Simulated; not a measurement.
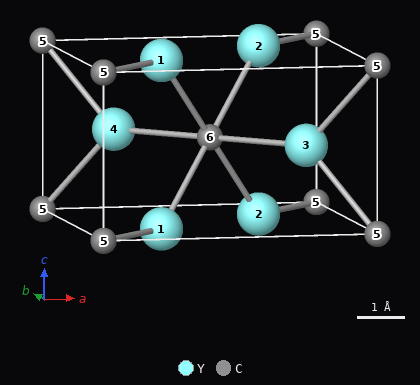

**Figure 1.** The starting structure (ball-and-stick view of the cell of the calculation, seen slightly off an axis; atoms are numbered from 1 in the order of the input).

# Y2C: geometry relaxation

System: Y2C (6 atoms in the cell).
Method: DFT PBE, scalar-relativistic, plane waves, PAW, no spin polarisation.

The structure was made by swapping elements on the sites of another compound; it need not be a known phase. It belongs to a series of runs on one base structure; here: marcasite type (Pnnm, No. 58). Figures and captions count atoms from 1; the log counts them from 0 in places.

### Input file
```yaml
crystal:
  lattice:
    - [5.9911847808, 0.0, 0.0]
    - [0.0, 6.0593223813, 0.0]
    - [0.0, 0.0, 3.6210575212]
  atoms:
    - { symbol: "Y", position: [0.2816678334, 0.3149340007, 0.0] }
    - { symbol: "Y", position: [0.7183321666, 0.6850659993, 0.0] }
    - { symbol: "Y", position: [0.7816678334, 0.1850659993, 0.5] }
    - { symbol: "Y", position: [0.2183321666, 0.8149340007, 0.5] }
    - { symbol: C, position: [0.0, 0.0, 0.0] }
    - { symbol: C, position: [0.5, 0.5, 0.5] }
basis:
  ecutwfc: 420
kpoints:
  mp_grid: { grid: [4, 4, 6] }
hamiltonian:
  xc: pbe
scf:
  occupations: { method: gaussian, width: 0.1 }
  lower_state_search: "off"
output:
  forces: true
  stress: true
  eigenvalues: true
relax:
  adjacent_minimum: "off"
  f_tol: 0.04
  max_steps: 70
  cell: { stress_tol: 0.4 }
```

Machine: 1 thread of Intel Xeon (Granite Rapids), 176 GiB of memory available, shared host.

Run as:
```bash
dft run input.yaml --threads 1 --pin off --max-ram 2560MiB --backend cpu --events-out ev --progress --plain --runs-dir out
```

### The program's output
```
Engine: dft, x86_64-unknown-linux-gnu
Pseudopotentials: kind: paw
Pseudopotential: Y, paw, valence charge 11, recommended cutoff 420 eV (normal), Y.paw
Pseudopotential: C, paw, valence charge 4, recommended cutoff 420 eV (normal), C.paw
Functional definition: PBE
  parameter kappa = 0.804
  parameter beta = 0.06672455060314922
  exchange = pbe_x(kappa = kappa, mu = beta*pi^2/3)
  correlation = pbe_c(beta = beta)
Crystal: 6 atoms, lattice volume = 131.454 Å³
Basis set: ecut = 420 eV, 2557 PW (Γ), exchange–correlation on 90×90×50 points (8 copies of the dense FFT grid, shifted against one another)
Bands: 32, of which v1, the nominal top of the filled ones, is band 26 counted from 1 (25 counted from 0)
Symmetry: 8 space group operations
Space group: Pnnm (ITA 58), of the structure as read, at distance tolerance 5.1e-5 Å
k-points: 36 of 96
Non-local potential: Y, projectors of the file, l = 0: 3, l = 1: 2, l = 2: 2, l = 3: 1
Non-local potential: C, projectors of the file, l = 0: 2, l = 1: 2, l = 2: 1
PAW form: soft (Blöchl's): semilocal exchange-correlation on the pseudo side does not see the compensation charge
PAW one-centre angular grid: Y, 590 points (default); XC on 64 Gauss nodes
PAW one-centre angular grid: C, 110 points (default); XC on 64 Gauss nodes
Initial density: superposition of atomic densities (neutral atoms: chi_scale 0, normalization atom), corrected by the library's trained network
Initial wavefunctions: pseudopotential atomic-orbital guess
Functional: x = pbe(κ = 0.804, μ = 0.2195149727645171), c = pbe(β = 0.06672455060314922)
SCF iter   1: F=—  HF=-15897.838345 eV  |F-HF|=—  |Δ(HF+E_count)|=         —  Δρ=5.32e-3  dr2=6.30e-2  ethr=1.77e-3  ⟨swp⟩=5.5  Hψ=4719  notcnv=0
preconditioner: auto → Kerker (q_TF=auto, 2.338 Å⁻¹)  [metal: Δε(μ)=0.044 eV  Ē_g=4.445 eV  σ=0.100 eV  W_gap=0.24  n_scr=34 (ndim 8)  ℏωp=14.5 eV  f_vac=0.000  D(μ)=4.36/eV (n_scr^D=38)]
SCF iter   2: F=—  HF=-15897.829568 eV  |F-HF|=—  |Δ(HF+E_count)|=   8.78e-3  Δρ=3.01e-3  dr2=2.36e-2  ethr=1.21e-4  ⟨swp⟩=2.0  Hψ=1587  notcnv=0
SCF iter   3: F=—  HF=-15897.826808 eV  |F-HF|=—  |Δ(HF+E_count)|=   2.76e-3  Δρ=1.64e-3  dr2=6.46e-3  ethr=4.54e-5  ⟨swp⟩=1.2  Hψ=1142  notcnv=0
SCF iter   4: F=—  HF=-15897.825763 eV  |F-HF|=—  |Δ(HF+E_count)|=   1.05e-3  Δρ=2.64e-4  dr2=6.66e-5  ethr=1.24e-5  ⟨swp⟩=2.0  Hψ=1486  notcnv=0
SCF iter   5: F=—  HF=-15897.825775 eV  |F-HF|=—  |Δ(HF+E_count)|=   1.21e-5  Δρ=6.76e-5  dr2=8.27e-6  ethr=1.28e-7  ⟨swp⟩=3.0  Hψ=2207  notcnv=0
SCF iter   6: F=—  HF=-15897.825775 eV  |F-HF|=—  |Δ(HF+E_count)|=   6.06e-7  Δρ=9.11e-6  dr2=1.16e-7  ethr=1.59e-8  ⟨swp⟩=2.0  Hψ=1461  notcnv=0
SCF iter   7: F=-15897.825775 eV  HF=-15897.825775 eV  |F-HF|=0.00e0  |Δ(HF+E_count)|=   3.21e-8  Δρ=1.96e-6  dr2=6.41e-9  ethr=1.92e-10  ⟨swp⟩=6.6  Hψ=4221  notcnv=0
SCF 1 converged in 7 iterations: F = -15897.825775 eV  dr2 = 6.41e-9
  greatest PAW one-centre occupation: 0.993 electrons in one spin orbital (limit 2), on the Y atom at site 3 (counted from 0), in its partial waves of l = 0
relax step   1: F+E_penalty+E_count = -15897.82577454 eV  Δ(F+E_penalty+E_count) = +0.000e0 eV  max|allowed force component| = 9.740e-3 eV/Å  Δτ_max = 0.0000 Å  P = +0.058 GPa  Ω = 131.454 Å³  (7 SCF iters, dr2 threshold 1.00e-7 eV, accepted)
Initial density: handed on by an earlier stage of this run
Initial wavefunctions: pseudopotential atomic-orbital guess (no wavefunctions were taken with the density)
iter 1 solved again at ethr=2.35e-7 eV; its pass at ethr=3.10e-3 eV (dr2=1.22e-4 eV) is discarded
SCF iter   1: F=—  HF=-15897.825774 eV  |F-HF|=—  |Δ(HF+E_count)|=         —  Δρ=2.00e-6  dr2=6.85e-9  ethr=2.35e-7  ⟨swp⟩=3.0  Hψ=7577  notcnv=0
eigensolver tolerance schedule: the retry pair's looser diagonalisation over-reported the residual by 17820.94 of it (diagonalisation noise at an unbounded share of the residual, at the tolerance the schedule requests for it); recorded, not acted on — ethr = c·dr2/N_el stays at c = 1.0e-1
preconditioner: auto → Kerker (q_TF=auto, 2.338 Å⁻¹)  [metal: Δε(μ)=0.023 eV  Ē_g=4.424 eV  σ=0.100 eV  W_gap=0.13  n_scr=34 (ndim 8)  ℏωp=14.5 eV  f_vac=0.000  D(μ)=5.07/eV (n_scr^D=38)]
SCF iter   2: F=—  HF=-15897.825775 eV  |F-HF|=—  |Δ(HF+E_count)|=   6.21e-7  Δρ=1.33e-6  dr2=3.20e-9  ethr=7.38e-12  ⟨swp⟩=4.4  Hψ=5252  notcnv=0
SCF iter   3: F=-15897.825775 eV  HF=-15897.825775 eV  |F-HF|=1.78e-10  |Δ(HF+E_count)|=  3.13e-10  Δρ=4.32e-7  dr2=3.66e-10  ethr=6.15e-12  ⟨swp⟩=2.2  Hψ=3763  notcnv=0
SCF 2 converged in 3 iterations: F = -15897.825775 eV  dr2 = 3.66e-10
relax step   2: F+E_penalty+E_count = -15897.82577454 eV  Δ(F+E_penalty+E_count) = -4.766e-10 eV  max|allowed force component| = 9.734e-3 eV/Å  Δτ_max = 0.0000 Å  P = +0.058 GPa  Ω = 131.454 Å³  stress off target by 3.98e-1 GPa  SCF on the basis re-selected at this cell (its energy is not comparable with the rows above)  (3 SCF iters)
```

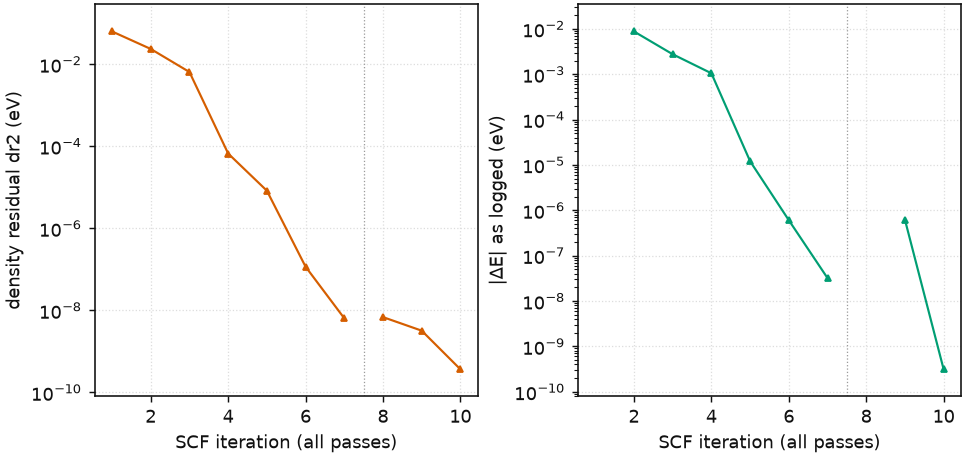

**Figure 2.** Convergence of the self-consistent field: density residual dr2 and size of the energy change against the SCF iteration. The dotted lines part the SCF passes of the relaxation: geometry steps, rejected trials and re-solves on a re-selected basis. The passes take 7 and 3 iterations.

```
basis re-selected at this cell: Δ(F+E_penalty+E_count) = -4.766e-10 eV, ΔP = +0.000 GPa vs the last step (what re-selecting the basis moved, of the pressure what is left beyond the Pulay correction that the steps carried, after the strain that the cell walked since its last selection, with what the two solves' SCF thresholds leave and, on support functions, any second-order correction that the steps lacked; it is no measure of the basis error at this ecutwfc). This SCF's stress stands 3.98e-1 GPa from its target on what of the cell is left free (relax.cell.stress_tol is 4.00e-1 GPa) and its largest allowed force component is 9.73e-3 eV/Å (relax.f_tol is 4.00e-2 eV/Å): within both
SCF converged after 3 iterations
Free energy (F): -15897.825775 eV
Harris-Foulkes:  -15897.825775 eV  (|F-HF|=1.78e-10)
Internal energy: -15897.800400 eV  (E = F + TS)
E sigma→0 (E₀):  -15897.813087 eV
Entropy (-TS):   -0.025375 eV (-4.229 meV/atom)
Fermi energy:    10.223082 eV
--- Per-component energies (eV) ---
  E_band       = -394.564042
  E_kinetic    = 1395.227121
  E_local      = -2504.091061  (includes V_loc(G=0)·N_el)
  E_nonlocal   = 252.306552
  E_hartree    = 801.750748
  E_xc         = -790.802229
  E_vxc        = -917.186493  (∫ρ·V_xc dr)
  E_paw        = -11498.323147  (= ΣΔE_a)
  E_vpaw       = -224.321512  (= ΣTr[D̂ρ^β])
  E_aug_tail   = 0.000023  (compensation charges beyond the density's cutoff)
  E_ewald      = -3553.868407
  E_smearing   = -0.025375  (= −TS)
  E_closure    = -0.000000  (closes the sum)
  Σ components = -15897.825775   (vs F -15897.825775, Δ=0.00e0)
--- Forces (eV/Å), atoms counted from 1 ---
  atom   1  Y     -0.00973390     0.00084320     0.00000000
  atom   2  Y      0.00973390    -0.00084320     0.00000000
  atom   3  Y     -0.00973390    -0.00084320     0.00000000
  atom   4  Y      0.00973390     0.00084320     0.00000000
  atom   5  C      0.00000000     0.00000000     0.00000000
  atom   6  C      0.00000000     0.00000000     0.00000000
  max |Σ_I F_I| component: 9.47e-30 eV/Å
--- Stress (GPa, compression-positive) ---
        0.398158       0.000000       0.000000
        0.000000       0.080582       0.000000
        0.000000       0.000000      -0.304114
  P = ⅓ Tr σ = 0.0582 GPa (0.582 kbar)
--- Band table (eV; the first three rows and the last of 36) ---
  k-point 0: bands = ["-31.8291", "-31.7614", "-31.7550", "-31.7307", "-12.2263", "-12.1513", "-12.0551", "-11.9509", "-11.8353", "-11.6835", "-11.6758", "-11.6691", "-11.6063", "-11.5973", "-11.5354", "-11.5294", "0.6466", "2.0428", "6.8581", "6.9903", "7.7250", "8.3554", "8.7472", "8.9832", "9.8427", "10.0328", "10.5360", "12.1854", "12.2758", "12.4086", "12.7616", "12.7755"]
  k-point 1: bands = ["-31.8174", "-31.7558", "-31.7503", "-31.7320", "-12.1823", "-12.1126", "-12.0219", "-11.9255", "-11.8938", "-11.7603", "-11.7498", "-11.7111", "-11.6955", "-11.6289", "-11.5502", "-11.5408", "0.8391", "2.0222", "7.2517", "7.3778", "7.4570", "8.6272", "8.7786", "8.9801", "9.4024", "10.2153", "10.4664", "11.4767", "11.5366", "11.6986", "12.6671", "12.9931"]
  k-point 2: bands = ["-31.7889", "-31.7443", "-31.7411", "-31.7395", "-12.1067", "-12.0115", "-11.9597", "-11.9529", "-11.9232", "-11.9203", "-11.8884", "-11.8558", "-11.7723", "-11.7109", "-11.5911", "-11.5754", "1.2571", "1.9027", "7.2523", "8.0891", "8.1512", "8.4670", "8.8077", "8.9407", "9.3165", "10.1356", "10.5637", "10.6875", "10.7024", "10.7475", "13.3392", "13.3419"]
  k-point 35: bands = ["-31.7563", "-31.7563", "-31.7401", "-31.7401", "-12.2164", "-12.2164", "-12.1666", "-12.1666", "-11.8295", "-11.8295", "-11.7268", "-11.7268", "-11.6819", "-11.6819", "-11.6095", "-11.6095", "1.5762", "1.5762", "7.8449", "7.8449", "7.9559", "7.9559", "8.6116", "8.6116", "10.3684", "10.3684", "10.7341", "10.7341", "10.9290", "10.9290", "12.4905", "12.4905"]
--- Relaxed structure (1 steps of the walk, 1 accepted, 1 SCFs on fresh bases) ---
  F+E_penalty+E_count = -15897.82577454 eV   max|allowed force component| = 9.734e-3 eV/Å   (the final SCF, on the basis selected at the relaxed cell)
  cell:  # Å, volume = 131.4535 Å³
    - [5.9911847808, 0.0, 0.0]
    - [0.0, 6.0593223813, 0.0]
    - [0.0, 0.0, 3.6210575212]
  atoms:
    - { symbol: Y, position: [0.28166783340000007, 0.31493400070000005, 0.0] }
    - { symbol: Y, position: [0.7183321666, 0.6850659993000001, 0.0] }
    - { symbol: Y, position: [0.7816678334, 0.1850659993, 0.5] }
    - { symbol: Y, position: [0.2183321666, 0.8149340007, 0.5] }
    - { symbol: C, position: [0.0, 0.0, 0.0] }
    - { symbol: C, position: [0.5, 0.5, 0.5] }
```

### Trajectory as extended XYZ (Å, eV, eV/Å), 2 frames, from step=1 to step=2
```
6
Lattice="5.9912 0.0000 0.0000 0.0000 6.0593 0.0000 0.0000 0.0000 3.6211" Properties=species:S:1:pos:R:3:forces:R:3 step=1 energy=-15897.82577 pressure_GPa=0.06
Y     1.6875    1.9083    0.0000   -0.0097   0.0008   0.0000
Y     4.3037    4.1510    0.0000    0.0097  -0.0008   0.0000
Y     4.6831    1.1214    1.8105   -0.0097  -0.0008   0.0000
Y     1.3081    4.9379    1.8105    0.0097   0.0008   0.0000
C     0.0000    0.0000    0.0000    0.0000   0.0000   0.0000
C     2.9956    3.0297    1.8105    0.0000   0.0000   0.0000
6
Lattice="5.9912 0.0000 0.0000 0.0000 6.0593 0.0000 0.0000 0.0000 3.6211" Properties=species:S:1:pos:R:3:forces:R:3 step=2 energy=-15897.82577 pressure_GPa=0.06
Y     1.6875    1.9083    0.0000   -0.0097   0.0008   0.0000
Y     4.3037    4.1510    0.0000    0.0097  -0.0008   0.0000
Y     4.6831    1.1214    1.8105   -0.0097  -0.0008   0.0000
Y     1.3081    4.9379    1.8105    0.0097   0.0008   0.0000
C     0.0000    0.0000    0.0000    0.0000   0.0000   0.0000
C     2.9956    3.0297    1.8105    0.0000   0.0000   0.0000
```

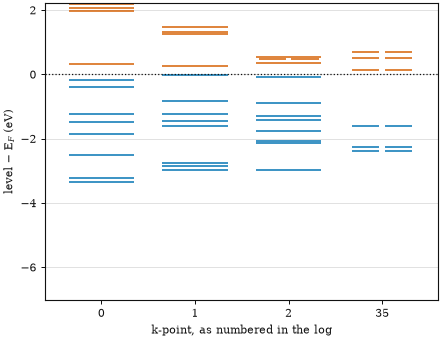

**Figure 3.** Kohn–Sham levels near the Fermi level (dotted) at the few k-points that the log prints; levels within 0.02 eV of each other stand side by side. The system is metallic on the full mesh.

### Key numbers

```json
{"quantity": "outcome", "value": "converged"}
{"quantity": "space group (tolerance 0.01 Å)", "value": "Pnnm (58)"}
{"quantity": "electrons treated", "value": "52"}
{"quantity": "free energy", "value": "−15897.8258 eV"}
{"quantity": "Fermi energy", "value": "10.223 eV"}
{"quantity": "gap on the k-point mesh", "value": "none (metallic)"}
{"quantity": "pressure", "value": "0.06 GPa"}
{"quantity": "final volume", "value": "131.45 Å³"}
{"quantity": "largest force (length of the vector) at the end", "value": "0.010 eV/Å"}
{"quantity": "final cell", "value": "a = 5.991 Å, b = 6.059 Å, c = 3.621 Å, α = 90.00°, β = 90.00°, γ = 90.00°"}
{"quantity": "wall time", "value": "18 s"}
{"quantity": "peak memory", "value": "0.46 GiB"}
```
